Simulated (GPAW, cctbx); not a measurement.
# How the cutoff changes the density of SnO

SnO in the tetragonal space group P4/nmm, a = 3.857 Å and c = 5.004 Å. Three structure factors of the conventional cell, by PBE in GPAW, with cutoffs from 300 eV to 750 eV on a 5 × 5 × 4 mesh. The geometry is the one relaxed with PBE.

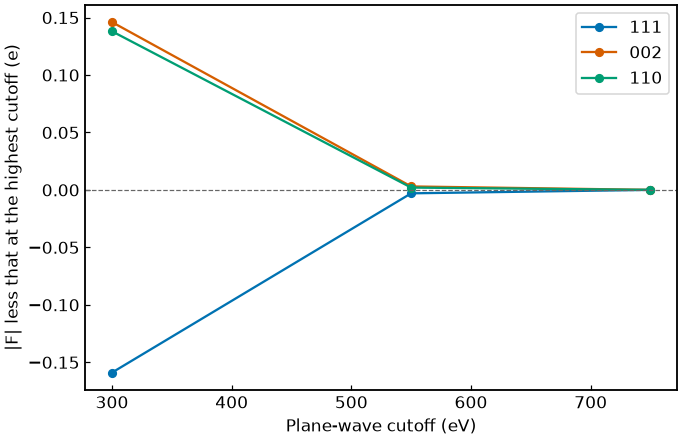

At 300 eV the worst of the three is off by 0.159 e from the last run. From 550 eV on, all three stay within 0.005 e of it. Bonding changes these structure factors by 0.78, 0.72 and 0.62 e.

Unless a measurement is named, the values are calculated.

Run times and hardware (SnO), on shared hosts:

| program | run | level | atoms | k-mesh | cutoff | hardware | runs | wall time |
| --- | --- | --- | --- | --- | --- | --- | --- | --- |
| GPAW | SCF and density | PBE | 4 | 5×5×4 | 550 eV | 4 MPI ranks of Arm Neoverse V2 | 1 | 7.7 s |
| cctbx | structure factors | – | – | – | – | 1 thread of Arm Neoverse V2 | 3 | 0.25 to 0.28 s each |
| GPAW | SCF and density | PBE | 4 | 5×5×4 | 300 eV | 4 MPI ranks of Arm Neoverse V2 | 1 | 4.1 s |
| GPAW | SCF and density | PBE | 4 | 5×5×4 | 750 eV | 4 MPI ranks of Arm Neoverse V2 | 1 | 9.7 s |

Each time is that of one step. Some steps read the files of earlier runs, which need not all be listed here.
